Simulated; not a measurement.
# 1T-ZrS2 monolayer in a perpendicular field, part 2 of 3

What dipole does a perpendicular field induce in the 1T-ZrS2 monolayer, and does the gap follow? A positive field points along +c.

Plane-wave DFT, r2SCAN-D4, built-in PAW.

So far. Step 2 (Relaxation): The lattice constant a goes from 3.680 to 3.685 Å.

## Step 3: Single point, field 0

A sawtooth potential applies the field, turning back in the middle of the vacuum. With the dipole correction the typed value is the field outside the slab. The induced dipole is small, so the SCF threshold is tight.

The cell differs from the one that the last finished run ended in (c 30.102 → 20.874 Å).

File input.yaml:

```yaml
crystal:
  lattice:
    - [3.6854089062, 0.0, 0.0]
    - [-1.8427044531, 3.1916577361, 0.0]
    - [0.0, 0.0, 20.8738351045]
  atoms:
    - { symbol: S, position: [0.6666666667, 0.3333333333, 0.4311617848] }
    - { symbol: Zr, position: [0.0, 0.0, 0.5] }
    - { symbol: S, position: [0.3333333333, 0.6666666667, 0.5688382152] }
kpoints:
  mp_grid: { grid: [18, 18, 1] }
  band_path:
    path: [[0, 0, 0], [0.5, 0, 0], [0.33333333, 0.33333333, 0], [0, 0, 0]]
    npoints: 16
hamiltonian:
  xc: r2scan
  dispersion: d4
scf:
  occupations: { method: fermi_dirac, width: 0.02585 }
  convergence: { dr2_threshold: 1.0e-10 }
efield:
  axis: 3
  dipole_correction: true
  ramp_position: 0.97
  ramp_width: 0.06
  amplitude: 0
output:
  dos: { projected: true, e_range: [-6, 5] }
  bader: true
  write_potential: true
  write_density: true
  volumetric_format: npy
  elf: true
```

The run is started by

```bash
dft run input.yaml --threads 4 --pin off --max-ram 6144MiB --backend cpu --events-out ev --progress --plain --runs-dir out
```

Numbers of over 12 decimals in the logs are rounded to 6 here.

The program printed:

```text
[...]
Crystal: 3 atoms, lattice volume = 245.530 Å³
Basis set: ecut = 500 eV, 6257 PW (Γ), exchange–correlation on 108×108×640 points (64 copies of the dense FFT grid, shifted against one another)
Bands: 16, of which v1, the nominal top of the filled ones, is band 12 counted from 1 (11 counted from 0)
Symmetry: 6 space group operations
k-points: 37 of 324 (time reversal used)
[...]
SCF iter   1: F=—  HF=-6012.160372 eV  |F-HF|=—  |Δ(HF+E_count)|=         —  Δρ=3.87e-3  dr2=8.41e-2  dr2_τ=3.49e-2  ethr=1.77e-3  p=0.000 e·Å  D=9.12e-15 V/Å  ΔV_dip=-0.00 eV  dr2_dipole=1.22e-9  V_vac-E_F(+/−)=5.74/5.74 eV  ⟨swp⟩=8.7  Hψ=4137  notcnv=0
efield: sawtooth ramp at fractional position 0.9700 (set: `efield.ramp_position`, or a place that a band, a saddle search or an elastic batch's reference lends), width 0.0600; the density the first Hamiltonian is built on has a dipole p = 0.000 e·Å; the dipole correction subtracts the counter field D = 9.12e-15 V/Å, which shifts the + side's vacuum level by -0.00 eV against the − side's; the planar-averaged density in the ramp window peaks in size at 6.0e-6 e/Å³
[...]
SCF iter   2: F=—  HF=-6012.195438 eV  |F-HF|=—  |Δ(HF+E_count)|=   3.51e-2  Δρ=3.32e-3  dr2=7.76e-2  dr2_τ=6.09e-3  ethr=3.50e-4  p=-0.000 e·Å  D=-2.12e-5 V/Å  ΔV_dip=0.00 eV  dr2_dipole=2.02e-8  V_vac-E_F(+/−)=6.15/6.14 eV  ⟨swp⟩=3.1  Hψ=1547  notcnv=0
[...]
SCF iter  10: F=-6012.180852 eV  HF=-6012.180852 eV  |F-HF|=3.89e-10  |Δ(HF+E_count)|=   2.01e-9  Δρ=2.05e-7  dr2=6.07e-11  dr2_τ=1.16e-11  ethr=1.00e-12  p=0.000 e·Å  D=5.60e-7 V/Å  ΔV_dip=-0.00 eV  dr2_dipole=2.17e-12  V_vac-E_F(+/−)=6.03/6.03 eV  ⟨swp⟩=2.6  Hψ=2148  notcnv=0
SCF 1 converged in 10 iterations: F = -6012.180852 eV  dr2 = 6.07e-11
[...]
NSCF: frozen V_eff on 49 k-points
efield: sawtooth ramp at fractional position 0.9700 (kept from the solve that this one continues, or follows in the run), width 0.0600; the density the first Hamiltonian is built on has a dipole p = 0.000 e·Å; the dipole correction subtracts the counter field D = 5.60e-7 V/Å, which shifts the + side's vacuum level by -0.00 eV against the − side's; the planar-averaged density in the ramp window peaks in size at 2.0e-7 e/Å³
[...]
SCF converged after 10 iterations
Free energy (F): -6012.180852 eV
[...]
Internal energy: -6012.180852 eV  (E = F + TS)
E sigma→0 (E₀):  -6012.180852 eV
Fermi energy:    -2.291092 eV
Dipole field:    D = -0.000001 V/Å  (p = -0.000002 e·Å, saw-weighted, corrected)
Work function:   Φ+ = 6.0329 eV   Φ− = 6.0328 eV
Levels:          The Fermi level and band energies are counted from a zero that moves with the ramp; work functions are not
[...]
--- Band table (eV; the first three rows and the last of 37) ---
  k-point 0: bands = [... 8 lower, -5.7971, -3.8288, -3.0623, -3.0623, -1.0303, -1.0303, 0.0339, 2.5975]
  k-point 1: bands = [... 8 lower, -5.7775, -3.7500, -3.2733, -3.1534, -0.9859, -0.9160, 0.0706, 2.4194]
  k-point 2: bands = [... 8 lower, -5.7232, -3.7936, -3.5643, -3.3682, -0.9442, -0.6361, 0.1822, 2.1025]
  k-point 36: bands = [... 8 lower, -6.1478, -4.8424, -4.8424, -4.5886, -0.3063, 0.5249, 0.5249, 2.6368]
--- Bader charges: 3 sites ---
  site symbol  charge [e]  shift [e]
     0      S     -1.1017     0.0006
     1     Zr      2.2033     0.0012
     2      S     -1.1017     0.0006
  estimated error of the sums over rays = 7.3e-4 e
```

Wall time 20 s (4 threads of Arm Neoverse V2, shared host); peak memory 0.94 GiB; 79 s of CPU time.

Numbers from this step:

```yaml
gap_on_the_k_mesh: 1.568 eV
dipole_along_the_normal: -1.67e-6 e·Å
gap_along_the_path: 1.568 eV
smallest_direct_gap_along_the_path: 2.032 eV
ionisation_energy_upper_face: 6.804 eV
electron_affinity_upper_face: 5.236 eV
gap_the_smaller_of_path_and_mesh: 1.568 eV
```

Running mean over a fixed 2.7 Å (it still follows the layers) of the planar mean; the ramp of the sawtooth is left out. Table of electron's electrostatic potential energy less the Fermi level by z:

```
z (Å)  electron's electrostatic potential energy less the Fermi level (eV)
    4                                                                 6.03
    6                                                                 6.01
    8                                                                 1.79
   10                                                                -8.23
   12                                                                -2.76
   14                                                                 5.62
   16                                                                 6.03
   18                                                                 6.03
```

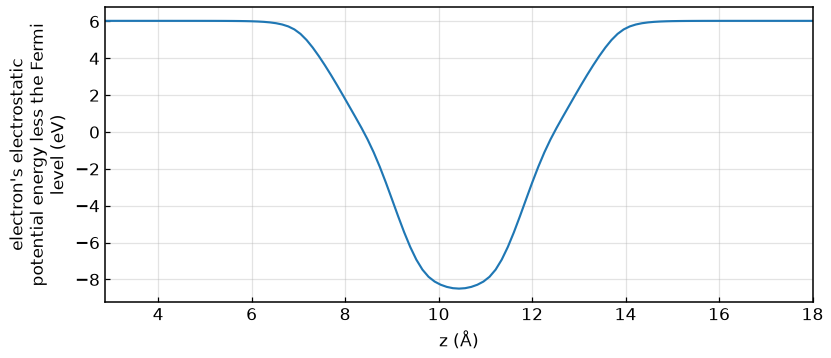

Electron's electrostatic potential energy less the Fermi level, plotted against z.

The density of states has structure finer than the step of the table below, so its rows give means over 0.5 eV, whole bins alone (the curve runs from -6 to 2.79 eV). Peaks (eV: height): -3.77: 8.77, -3.38: 5.73, -3.19: 8.53, -2.91: 7.85, -2.77: 10.5, -1.89: 8.50, -1.09: 7.33.

The density of states by energy, zero at the Fermi level of the run, which the smearing sets inside the gap; means over each step:

```
energy (eV)  density of states (states/eV a cell)
       -5.5                                     0
       -5.0                                 0.536
       -4.5                                  1.90
       -4.0                                  4.57
       -3.5                                  2.87
       -3.0                                  4.89
       -2.5                                  2.19
       -2.0                                  3.36
       -1.5                                  2.44
       -1.0                                  1.40
       -0.5                                     0
        0.0                                     0
        0.5                                     0
        1.0                                  1.27
        1.5                                  2.47
        2.0                                  1.31
        2.5                                  2.20
```

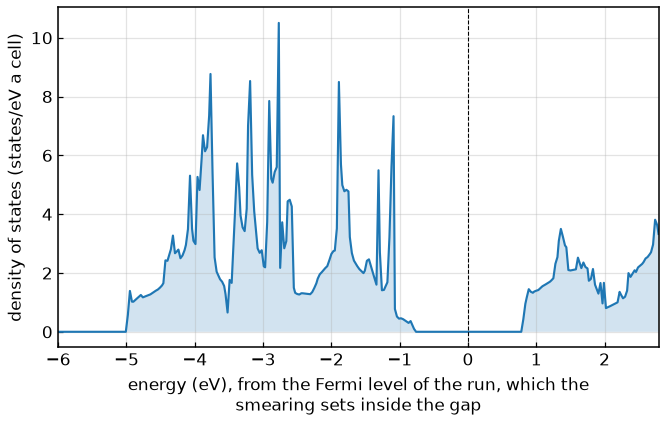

Density of states, plotted against energy.

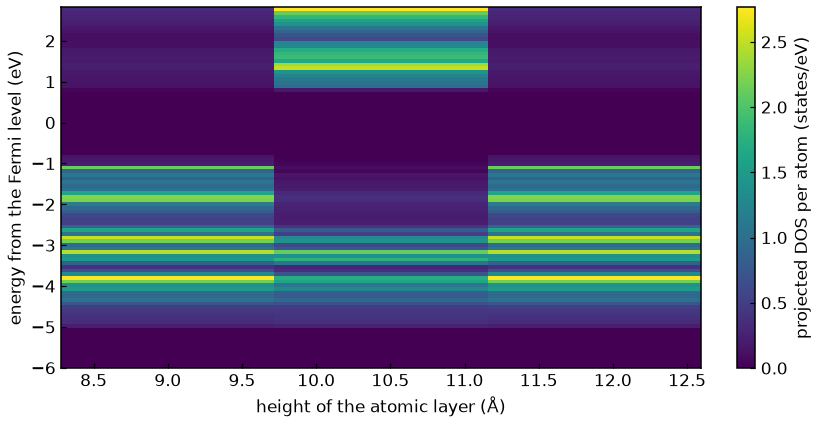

Projected DOS per atom over height of the atomic layer and energy from the Fermi level. Layers: S Zr S from below.

The electronic bands at the labelled points (eV, zero at the Fermi level of the run, which the smearing sets inside the gap):

```
point  band 9  band 10  band 11  band 12  band 13  band 14  band 15  band 16
    Γ   -3.51    -1.54    -0.77    -0.77     1.26     1.26     2.33     4.89
    M   -3.24    -2.95    -1.89    -1.74     0.80     2.99     3.29     5.23
    K   -3.86    -2.55    -2.55    -2.30     1.98     2.82     2.82     4.93
    Γ   -3.51    -1.54    -0.77    -0.77     1.26     1.26     2.33     4.89
```

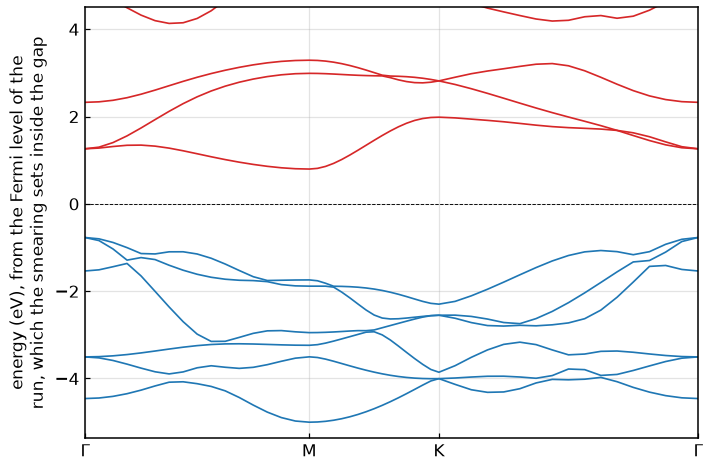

Electronic bands along the path; lines of filled and empty bands in two colours.

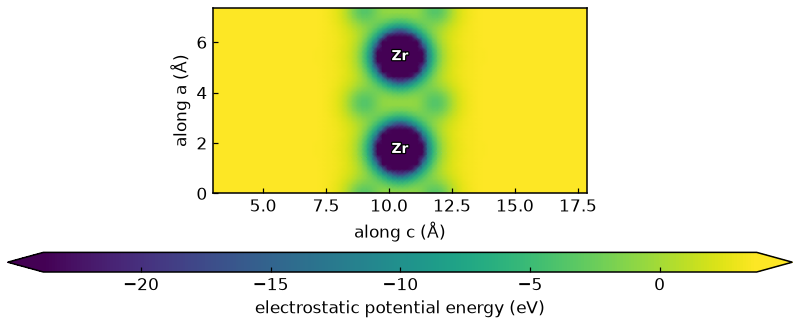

Electrostatic potential energy in the ca plane at fractional y = 0.000, with atoms of Zr within 0.2 Å of it. With pseudopotentials it is smooth inside the atoms' cores, unlike the true potential. The map starts off the cell's origin, so that atoms lie inside it. The far vacuum is left out of the map.

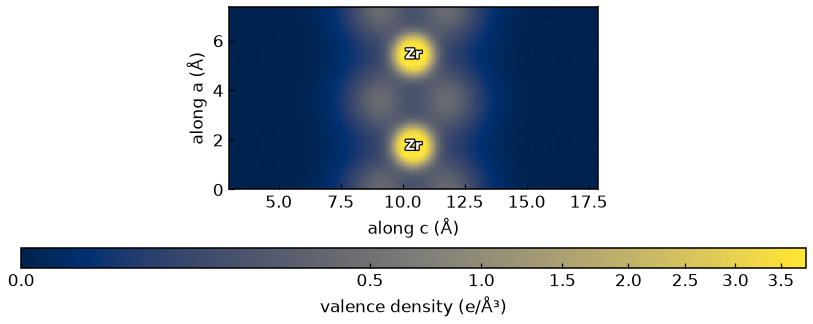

Valence density in the ca plane at fractional y = 0.000, with atoms of Zr within 0.2 Å of it. It is the smooth field of the valence electrons, not physical close to the nuclei. The map starts off the cell's origin, so that atoms lie inside it. The colour scale is stretched toward low values. The far vacuum is left out of the map.

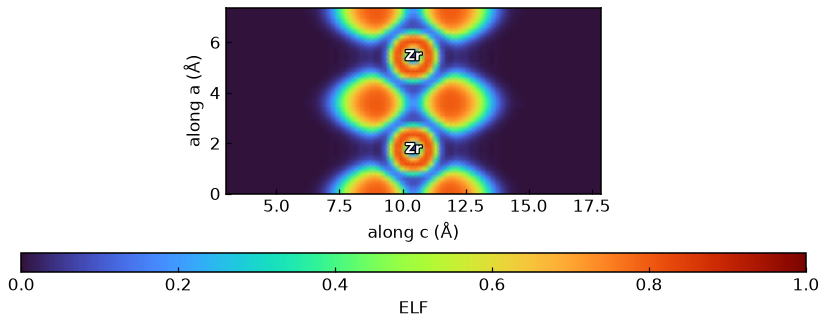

ELF in the ca plane at fractional y = 0.000, with atoms of Zr within 0.2 Å of it. It is the smooth field of the valence electrons, not physical close to the nuclei. The map starts off the cell's origin, so that atoms lie inside it. The far vacuum is left out of the map.

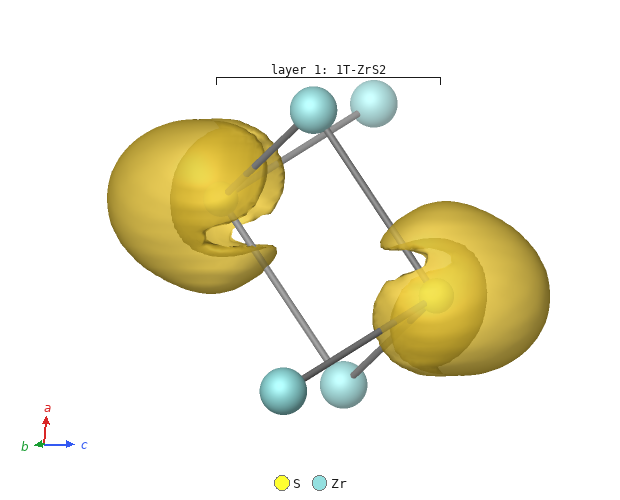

Surface of ELF = 0.84.

The gap is 1.57 eV, with the valence edge 6.80 eV and the conduction edge 5.24 eV under the upper vacuum level.

## Step 4: Atoms held, field 0.1 V/Å

input.yaml, as its differences from that of step 3:

```diff
@@ -25,6 +25,4 @@
   ramp_width: 0.06
-  amplitude: 0
+  amplitude: 0.1
 output:
-  dos: { projected: true, e_range: [-6, 5] }
-  bader: true
   write_potential: true
@@ -32,2 +30 @@
   volumetric_format: npy
-  elf: true
```

The program printed:

```text
[...]
Crystal: 3 atoms, lattice volume = 245.530 Å³
Basis set: ecut = 500 eV, 6257 PW (Γ), exchange–correlation on 108×108×640 points (64 copies of the dense FFT grid, shifted against one another)
Bands: 16, of which v1, the nominal top of the filled ones, is band 12 counted from 1 (11 counted from 0)
Symmetry: 6 space group operations
k-points: 37 of 324 (time reversal used)
[...]
--- Band table (eV; the first three rows and the last of 37) ---
  k-point 0: bands = [... 8 lower, -5.7974, -3.8292, -3.0626, -3.0626, -1.0306, -1.0306, 0.0335, 2.5971]
  k-point 1: bands = [... 8 lower, -5.7779, -3.7503, -3.2736, -3.1538, -0.9863, -0.9163, 0.0702, 2.4188]
  k-point 2: bands = [... 8 lower, -5.7235, -3.7939, -3.5646, -3.3685, -0.9445, -0.6364, 0.1818, 2.1017]
  k-point 36: bands = [... 8 lower, -6.1482, -4.8569, -4.8286, -4.5888, -0.3066, 0.5228, 0.5264, 2.6287]
[key lines of the parts left out:]
SCF converged after 11 iterations
Free energy (F): -6012.182355 eV
Fermi energy:    -2.291398 eV
Dipole field:    D = 0.022154 V/Å  (p = 0.030061 e·Å, saw-weighted, corrected)
```

Elapsed: 16 s, on 4 threads; peak memory 0.94 GiB; 61 s of CPU time.

The dipole is 0.0301 e·Å, and the gap 1.568 eV.

## Step 5: Atoms held, field -0.1 V/Å

input.yaml, as its differences from that of step 4:

```diff
@@ -25,3 +25,3 @@
   ramp_width: 0.06
-  amplitude: 0.1
+  amplitude: -0.1
 output:
```

The program printed:

```text
[...]
Crystal: 3 atoms, lattice volume = 245.530 Å³
Basis set: ecut = 500 eV, 6257 PW (Γ), exchange–correlation on 108×108×640 points (64 copies of the dense FFT grid, shifted against one another)
Bands: 16, of which v1, the nominal top of the filled ones, is band 12 counted from 1 (11 counted from 0)
Symmetry: 6 space group operations
k-points: 37 of 324 (time reversal used)
[...]
--- Band table (eV; the first three rows and the last of 37) ---
  k-point 0: bands = [... 8 lower, -5.7974, -3.8292, -3.0626, -3.0626, -1.0306, -1.0306, 0.0335, 2.5971]
  k-point 1: bands = [... 8 lower, -5.7779, -3.7503, -3.2736, -3.1538, -0.9863, -0.9163, 0.0702, 2.4188]
  k-point 2: bands = [... 8 lower, -5.7235, -3.7939, -3.5646, -3.3685, -0.9445, -0.6364, 0.1818, 2.1017]
  k-point 36: bands = [... 8 lower, -6.1482, -4.8569, -4.8286, -4.5888, -0.3066, 0.5228, 0.5264, 2.6287]
[key lines of the parts left out:]
SCF converged after 11 iterations
Free energy (F): -6012.182355 eV
Fermi energy:    -2.291398 eV
Dipole field:    D = -0.022154 V/Å  (p = -0.030061 e·Å, saw-weighted, corrected)
```

Run time: 16 s. Hardware: 4 threads; peak memory 0.94 GiB.

The dipole is -0.0301 e·Å, and the gap 1.568 eV.

## Step 6: Single point, field 0.5 V/Å

input.yaml, as its differences from that of step 5:

```diff
@@ -25,3 +25,3 @@
   ramp_width: 0.06
-  amplitude: -0.1
+  amplitude: 0.5
 output:
```

The program printed:

```text
[...]
Crystal: 3 atoms, lattice volume = 245.530 Å³
Basis set: ecut = 500 eV, 6257 PW (Γ), exchange–correlation on 108×108×640 points (64 copies of the dense FFT grid, shifted against one another)
Bands: 16, of which v1, the nominal top of the filled ones, is band 12 counted from 1 (11 counted from 0)
Symmetry: 6 space group operations
k-points: 37 of 324 (time reversal used)
[...]
--- Band table (eV; the first three rows and the last of 37) ---
  k-point 0: bands = [... 8 lower, -5.8062, -3.8377, -3.0707, -3.0707, -1.0384, -1.0384, 0.0222, 1.9587]
  k-point 1: bands = [... 8 lower, -5.7867, -3.7590, -3.2815, -3.1618, -0.9941, -0.9241, 0.0588, 2.0026]
  k-point 2: bands = [... 8 lower, -5.7324, -3.8022, -3.5727, -3.3764, -0.9525, -0.6442, 0.1702, 2.0422]
  k-point 36: bands = [... 8 lower, -6.1588, -4.9215, -4.7804, -4.5946, -0.3146, 0.5073, 0.5254, 2.5878]
[key lines of the parts left out:]
SCF converged after 11 iterations
Free energy (F): -6012.218445 eV
Fermi energy:    -2.299091 eV
Dipole field:    D = 0.110866 V/Å  (p = 0.150432 e·Å, saw-weighted, corrected)
```

Run time: 17 s. Hardware: 4 threads; peak memory 0.94 GiB; 66 s of CPU time.

The dipole is 0.150 e·Å, and the gap 1.569 eV.

## Step 7: Single point, field -0.3 V/Å

input.yaml, as its differences from that of step 6:

```diff
@@ -25,4 +25,6 @@
   ramp_width: 0.06
-  amplitude: 0.5
+  amplitude: -0.3
 output:
+  dos: { projected: true, e_range: [-6, 5] }
+  bader: true
   write_potential: true
@@ -30 +32,2 @@
   volumetric_format: npy
+  elf: true
```

The program printed:

```text
[...]
Crystal: 3 atoms, lattice volume = 245.530 Å³
Basis set: ecut = 500 eV, 6257 PW (Γ), exchange–correlation on 108×108×640 points (64 copies of the dense FFT grid, shifted against one another)
Bands: 16, of which v1, the nominal top of the filled ones, is band 12 counted from 1 (11 counted from 0)
Symmetry: 6 space group operations
k-points: 37 of 324 (time reversal used)
[...]
k-point 2: bands = [... 8 lower, -5.7265, -3.7967, -3.5673, -3.3711, -0.9471, -0.6390, 0.1780, 2.0942]
  k-point 36: bands = [... 8 lower, -6.1517, -4.8878, -4.8031, -4.5907, -0.3092, 0.5164, 0.5273, 2.6100]
--- Bader charges: 3 sites ---
  site symbol  charge [e]  shift [e]
     0      S     -1.0872     0.0006
     1     Zr      2.2032     0.0012
     2      S     -1.1160     0.0006
  estimated error of the sums over rays = 6.8e-4 e
[key lines of the parts left out:]
SCF converged after 11 iterations
Free energy (F): -6012.194382 eV
Fermi energy:    -2.293947 eV
Dipole field:    D = -0.066486 V/Å  (p = -0.090214 e·Å, saw-weighted, corrected)
```

Elapsed: 23 s, on 4 threads; peak memory 0.94 GiB.

The dipole is -0.0902 e·Å, and the gap 1.568 eV.

## Step 8: Response, atoms held

This step: plane-wave DFT, r2SCAN-D4, built-in PAW; response to a field along the normal, atoms held.

The dipoles give the slope, and the difference of two potentials shows where the field is screened.

Numbers from this step:

```yaml
equivalent_conductor_thickness_p_eps_0ae: 4.624 Å
distance_between_the_outer_atoms: 2.874 Å
```

The dipole of the cell by applied field:

```
applied field (V/Å)  dipole of the cell (e·Å)
             -0.300                   -0.0902
             -0.100                   -0.0301
              0.000                   -1.7e-6
              0.100                    0.0301
              0.500                     0.150
```

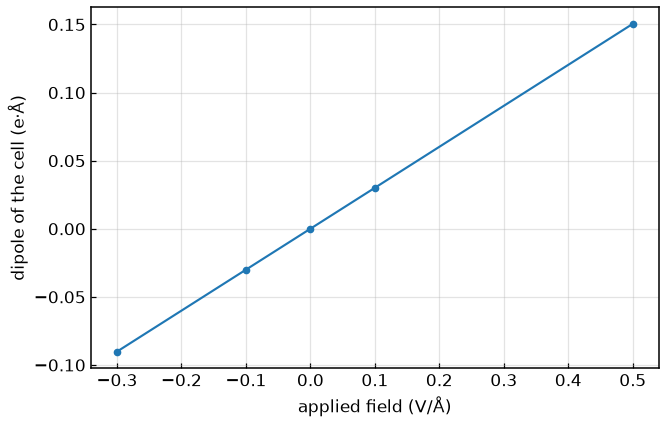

Dipole of the cell, plotted against applied field.

Local field over the applied field, running mean. From the potentials at -0.1 and 0.1 V/Å; running mean over 2.5 Å. Local field over applied field against z:

```
z (Å)  local field over applied field
    5                           0.998
    6                           0.980
    7                           0.848
    8                           0.522
    9                           0.202
   10                          0.0790
   11                          0.0845
   12                           0.233
   13                           0.567
   14                           0.878
   15                           0.985
   16                           0.999
```

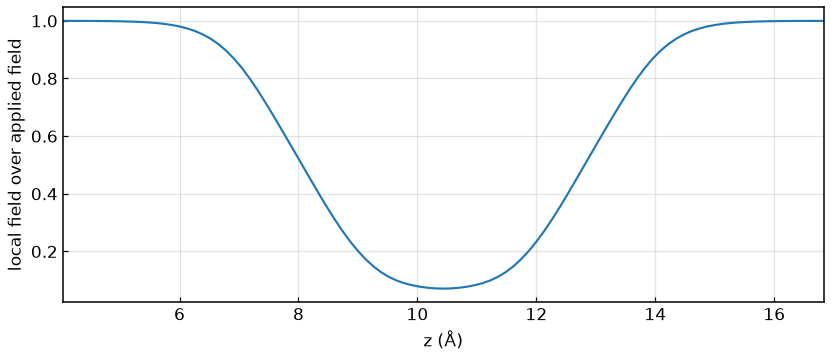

Local field over applied field against z.

Electrons, planar mean, per unit field. Induced electron density against z:

```
z (Å)  induced electron density (e/Å³ per V/Å)
    5                                   6.1e-6
    6                                   7.8e-5
    7                                   8.3e-4
    8                                  0.00364
    9                                   6.2e-4
   10                                  -6.2e-4
   11                                   5.7e-4
   12                                  -8.3e-4
   13                                 -0.00335
   14                                  -6.3e-4
   15                                  -5.7e-5
   16                                  -4.4e-6
```

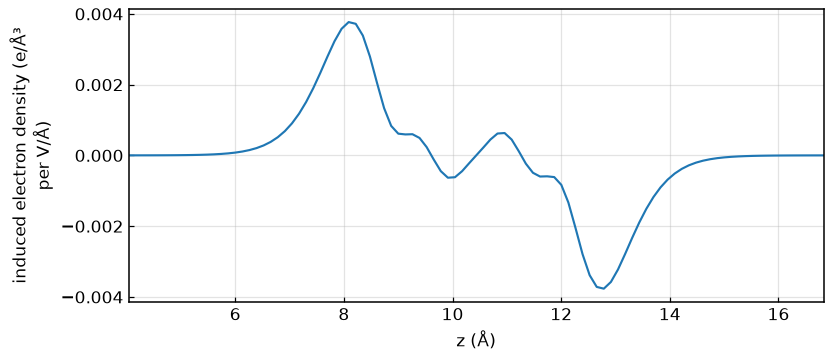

Induced electron density, plotted against z.

The smaller of the gaps on the path and on the k-mesh, counted as 0 under 0.03 eV. The gap stays at 1.57 eV for applied field from -0.3 to 0.5 V/Å.

By hand: between -0.1 and 0.1 V/Å the dipole changes by 0.06012 e·Å, a slope of 0.3006 e·Å²/V. A perfect conductor of thickness t has p = ε₀AEt, so t = 180.95 × 0.3006 / 11.763 = 4.62 Å (e/ε₀ = 180.95 V·Å, A in Å²).

The induced dipole is that of a conductor 4.62 Å thick.

[end of part 2 of 3]

[Logs are printed without paths, hosts, clocks, repeated set-up lines and the standing remarks that a program may print on its own settings, such as how far it seeks lower states.]

[Hosts, paths, dates, database ids (printed as entryN), source tags and the programs' standing remarks are cut or masked in the printed files.]

[Maps of the electrostatic potential energy from the program leave out the sawtooth potential of an applied field or a dipole correction, so their vacuum need not be flat; planar profiles and work functions include it.]
